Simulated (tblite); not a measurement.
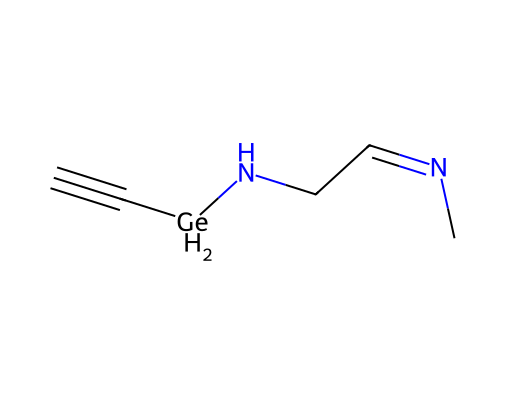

Simulated data, not a measurement (program: tblite).

Q: Give its SMILES.

A: C#[C][GeH2][NH]C/C=N\C

Q: What is the molecular formula?

A: C5H10GeN2.

Q: An optimisation with GFN2-xTB gave a structure of which point group?

A: C1. Other conformers may differ.

Timing: the GFN2-xTB harmonic vibrations run behind this (18 atoms in its input) took 0.54 s on one thread of Arm Neoverse V2, with a peak memory of 0.18 GiB. The host was shared with other jobs, which can slow a run.
